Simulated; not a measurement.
# Nudged elastic band, with input and output: GeSbH6 (part 2 of 2)

GeSbH6, multiplicity 2; UKS B3LYP-D4/def2-SVP. One setting was made poor on purpose. It belongs to a series of runs on one base structure; here: band between the two ends.

Geometry of the input (Å):
```
H  -0.3024  -0.4634  -0.0668
Sb -2.1941  1.7196  -1.1387
Ge 0.8765  -1.2171  0.5829
H  -1.4515  2.4257  0.2533
H  -0.7259  1.9352  -2.0248
H  0.6998  -1.2169  2.1130
H  2.1969  -0.5153  0.2152
H  0.9006  -2.6679  0.0660
```

## Log, continued
```
NEB iter  38: max|band force component| = 1.108e-1 eV/Å  barrier→ = 0.0049 eV  barrier← = 0.0187 eV  CI = image 4  Δτ_max = 0.0017 Å  (228 SCF iters)
the calculation of the forces begins
reference -63148.60845336 eV, -2320.6685569969 hartree; 31, 30 occupied and 57, 58 virtual orbitals, 1046 factors
1046 factors; integrals over basis functions are off by at most 3.7e-4 eV
mean field -63148.60044747 eV, -2320.6682627860 hartree, gradient 2.0e-5 eV, S^2 0.752600; 1 other end points of the search recorded, 0 dependent functions left out
the calculation of the forces begins
reference -63148.60072904 eV, -2320.6682731333 hartree; 31, 30 occupied and 57, 58 virtual orbitals, 1046 factors
NEB iter  39: max|band force component| = 4.849e-2 eV/Å  barrier→ = 0.0048 eV  barrier← = 0.0187 eV  CI = image 4  Δτ_max = 0.0000 Å  (419 SCF iters)
```

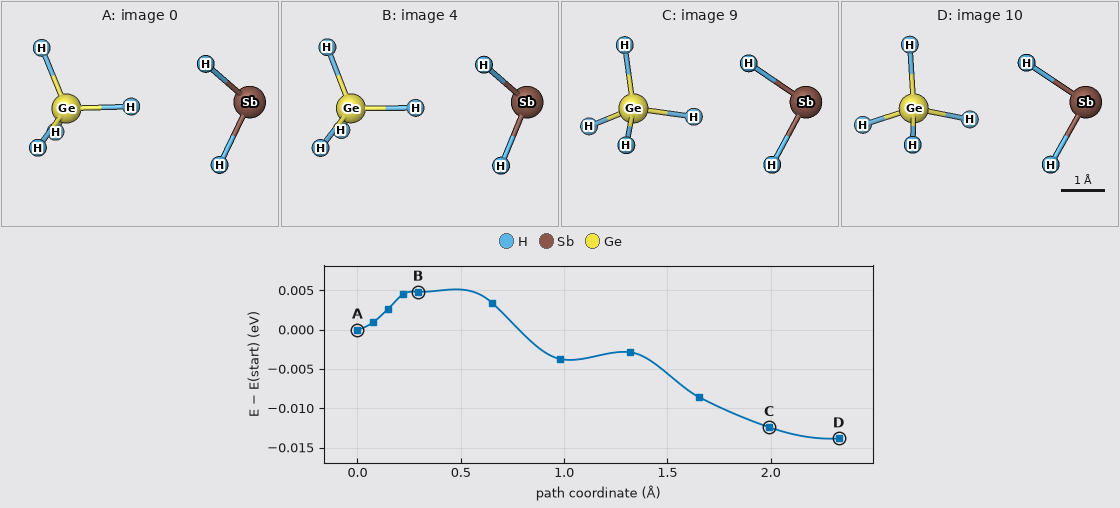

*Images of the last band (counted from 0; ball-and-stick, seen at a tilt) above the energy along the path; the line is a cubic interpolation that uses the forces.*

The highest image is number 4, 0.005 eV above the start and 0.019 eV above the end (the climbing image); the end lies 0.014 eV below the start. The path is 2.33 Å long. The band converged in 39 iterations.

```
Total energy: -63148.78997722 eV, -2320.6752278755 hartree
Atom 0 at    -0.299023    -0.408193    -0.108181 Å, force     0.005248    -0.013579     0.002601 eV/Å
Atom 1 at    -2.134842     1.604711    -1.087958 Å, force    -0.022595     0.037999    -0.013389 eV/Å
Atom 2 at     0.856053    -1.180485     0.566245 Å, force     0.001531    -0.000996     0.001171 eV/Å
Atom 3 at    -1.403335     2.351549     0.287604 Å, force    -0.004784    -0.000223    -0.000018 eV/Å
Atom 4 at    -0.718859     1.934347    -2.021152 Å, force    -0.001548    -0.003287    -0.001143 eV/Å
Atom 5 at     0.652749    -1.159791     2.092690 Å, force     0.006022    -0.005271     0.002915 eV/Å
Atom 6 at     2.194348    -0.507130     0.210664 Å, force     0.003544    -0.003892     0.001846 eV/Å
Atom 7 at     0.852808    -2.634908     0.060088 Å, force     0.012582    -0.010750     0.006017 eV/Å
Dipole moment:    -0.021272    -0.056604     0.005308 e Å
this run last wrote the band of iteration 39 to [file]
```

## The last band as extended XYZ (Å, eV, eV/Å)
```
8
Properties=species:S:1:pos:R:3:forces:R:3 image=0 energy=-63148.79452
H    -0.3024   -0.4634   -0.0668   -0.0036  -0.0045  -0.0002
Sb   -2.1941    1.7196   -1.1387    0.0274   0.0154   0.0050
Ge    0.8765   -1.2171    0.5829    0.0012   0.0006   0.0009
H    -1.4515    2.4257    0.2533   -0.0137  -0.0046  -0.0028
H    -0.7259    1.9352   -2.0248   -0.0145  -0.0042  -0.0039
H     0.6998   -1.2169    2.1130    0.0005  -0.0010  -0.0006
H     2.1969   -0.5153    0.2152   -0.0009   0.0006  -0.0007
H     0.9006   -2.6679    0.0660    0.0036  -0.0024   0.0023
8
Properties=species:S:1:pos:R:3:forces:R:3 image=1 energy=-63148.79357
H    -0.2910   -0.4306   -0.0658   -0.0011  -0.0057   0.0000
Sb   -2.1745    1.6701   -1.1235   -0.0076   0.0152  -0.0054
Ge    0.8744   -1.2081    0.5815    0.0026  -0.0033   0.0018
H    -1.4522    2.4222    0.2540   -0.0009  -0.0006  -0.0001
H    -0.7309    1.9423   -2.0325   -0.0009  -0.0007  -0.0002
H     0.6929   -1.2149    2.1109    0.0025  -0.0016   0.0006
H     2.2068   -0.5255    0.2212   -0.0001  -0.0002   0.0002
H     0.8743   -2.6554    0.0541    0.0056  -0.0031   0.0031
8
Properties=species:S:1:pos:R:3:forces:R:3 image=2 energy=-63148.79184
H    -0.2768   -0.3951   -0.0669    0.0010  -0.0081   0.0007
Sb   -2.1603    1.6267   -1.1110   -0.0149   0.0260  -0.0098
Ge    0.8728   -1.1976    0.5795    0.0028  -0.0022   0.0049
H    -1.4505    2.4103    0.2555   -0.0023  -0.0013   0.0000
H    -0.7349    1.9424   -2.0348   -0.0013  -0.0025  -0.0003
H     0.6846   -1.2099    2.1082    0.0046  -0.0033  -0.0003
H     2.2180   -0.5360    0.2275    0.0019  -0.0018   0.0010
H     0.8470   -2.6407    0.0421    0.0081  -0.0068   0.0037
8
Properties=species:S:1:pos:R:3:forces:R:3 image=3 energy=-63148.79000
H    -0.2813   -0.3876   -0.0867   -0.0009  -0.0081   0.0005
Sb   -2.1439    1.6013   -1.0965   -0.0217   0.0354  -0.0135
Ge    0.8643   -1.1850    0.5733    0.0173  -0.0184  -0.0196
H    -1.4281    2.3773    0.2711   -0.0038  -0.0007   0.0004
H    -0.7292    1.9377   -2.0293   -0.0015  -0.0035  -0.0007
H     0.6668   -1.1843    2.0998    0.0036  -0.0042   0.0171
H     2.2117   -0.5264    0.2223   -0.0037  -0.0059   0.0045
H     0.8396   -2.6328    0.0459    0.0107   0.0053   0.0114
8
Properties=species:S:1:pos:R:3:forces:R:3 image=4 energy=-63148.78970
H    -0.2990   -0.4082   -0.1082    0.0052  -0.0136   0.0026
Sb   -2.1348    1.6047   -1.0880   -0.0226   0.0380  -0.0134
Ge    0.8561   -1.1805    0.5662    0.0015  -0.0010   0.0012
H    -1.4033    2.3515    0.2876   -0.0048  -0.0002   0.0000
H    -0.7189    1.9343   -2.0212   -0.0015  -0.0033  -0.0011
H     0.6527   -1.1598    2.0927    0.0060  -0.0053   0.0029
H     2.1943   -0.5071    0.2107    0.0035  -0.0039   0.0018
H     0.8528   -2.6349    0.0601    0.0126  -0.0107   0.0060
8
Properties=species:S:1:pos:R:3:forces:R:3 image=5 energy=-63148.79108
H    -0.3900   -0.5445   -0.1982    0.0045  -0.0153   0.0021
Sb   -2.0959    1.6528   -1.0538   -0.0194   0.0418  -0.0105
Ge    0.8157   -1.1671    0.5386   -0.0044  -0.0417  -0.0157
H    -1.2938    2.2512    0.3548   -0.0072   0.0006   0.0001
H    -0.6648    1.9235   -1.9827   -0.0021  -0.0030  -0.0029
H     0.5903   -1.0555    2.0573    0.0028  -0.0028   0.0136
H     2.0967   -0.4098    0.1464    0.0124   0.0029  -0.0023
H     0.9416   -2.6505    0.1377    0.0135   0.0174   0.0156
8
Properties=species:S:1:pos:R:3:forces:R:3 image=6 energy=-63148.79825
H    -0.4462   -0.7295   -0.2007   -0.0161   0.0024  -0.0086
Sb   -2.1284    1.8328   -1.0888   -0.0039  -0.0027  -0.0028
Ge    0.8159   -1.2086    0.5420    0.0166  -0.0458   0.0022
H    -1.2953    2.2849    0.3551    0.0051   0.0013   0.0070
H    -0.6491    1.9282   -1.9752    0.0038   0.0012  -0.0019
H     0.6040   -1.0555    2.0597   -0.0035   0.0037   0.0011
H     2.0224   -0.3604    0.1014    0.0013   0.0065  -0.0048
H     1.0766   -2.6917    0.2064   -0.0034   0.0333   0.0076
8
Properties=species:S:1:pos:R:3:forces:R:3 image=7 energy=-63148.79739
H    -0.4916   -0.7597   -0.2826    0.0101  -0.0161   0.0052
Sb   -2.0513    1.7446   -1.0154   -0.0124   0.0303  -0.0103
Ge    0.7704   -1.1615    0.5098   -0.0087  -0.0096  -0.0143
H    -1.1771    2.1489    0.4190   -0.0011  -0.0005   0.0039
H    -0.6031    1.9067   -1.9434   -0.0029  -0.0025  -0.0003
H     0.5162   -0.9362    2.0113   -0.0001  -0.0011   0.0088
H     1.9558   -0.2943    0.0495    0.0028   0.0003  -0.0019
H     1.0807   -2.6484    0.2518    0.0123  -0.0009   0.0090
8
Properties=species:S:1:pos:R:3:forces:R:3 image=8 energy=-63148.80312
H    -0.5447   -0.9323   -0.3255   -0.0079  -0.0070  -0.0062
Sb   -2.0220    1.8441   -0.9931   -0.0033   0.0132  -0.0051
Ge    0.7416   -1.1620    0.4914    0.0115  -0.0034   0.0095
H    -1.1109    2.0741    0.4567    0.0025  -0.0017   0.0045
H    -0.5633    1.8898   -1.9174   -0.0019  -0.0009   0.0004
H     0.4609   -0.8622    1.9758   -0.0023  -0.0005  -0.0054
H     1.8476   -0.2235   -0.0242   -0.0048  -0.0017  -0.0024
H     1.1907   -2.6279    0.3361    0.0062   0.0019   0.0047
8
Properties=species:S:1:pos:R:3:forces:R:3 image=9 energy=-63148.80692
H    -0.5825   -1.0924   -0.3669   -0.0046  -0.0047  -0.0041
Sb   -1.9752    1.9156   -0.9548    0.0000   0.0062  -0.0016
Ge    0.7095   -1.1518    0.4704    0.0070  -0.0008   0.0043
H    -1.0387    1.9777    0.4959    0.0022  -0.0023   0.0024
H    -0.5237    1.8674   -1.8900   -0.0016  -0.0001   0.0005
H     0.3881   -0.7772    1.9291   -0.0025   0.0006  -0.0032
H     1.7361   -0.1589   -0.1035   -0.0035  -0.0013  -0.0017
H     1.2863   -2.5802    0.4200    0.0029   0.0025   0.0032
8
Properties=species:S:1:pos:R:3:forces:R:3 image=10 energy=-63148.80836
H    -0.6024   -1.2612   -0.3925   -0.0065   0.0011  -0.0021
Sb   -1.9194    2.0033   -0.9159   -0.0195   0.0019   0.0010
Ge    0.6810   -1.1454    0.4518   -0.0058  -0.0060   0.0131
H    -0.9853    1.8885    0.5342    0.0120  -0.0016  -0.0229
H    -0.4887    1.8428   -1.8707    0.0064   0.0003   0.0222
H     0.3115   -0.7038    1.8813    0.0107  -0.0053  -0.0236
H     1.6192   -0.1072   -0.1881    0.0039   0.0030   0.0056
H     1.3840   -2.5168    0.4999   -0.0013   0.0065   0.0067
```

## Key numbers

```tsv
quantity	value
outcome	converged
highest image above the start	0.005 eV
highest image above the end	0.019 eV
hardware	2 threads of Intel Xeon (Sapphire Rapids), 16 GiB of memory available, shared host
wall time	17 min (CPU time 32 min)
peak memory	0.31 GiB
```

A deliberately poor setting: step length. Whether the highest image is a saddle point, and of what order, was not checked.
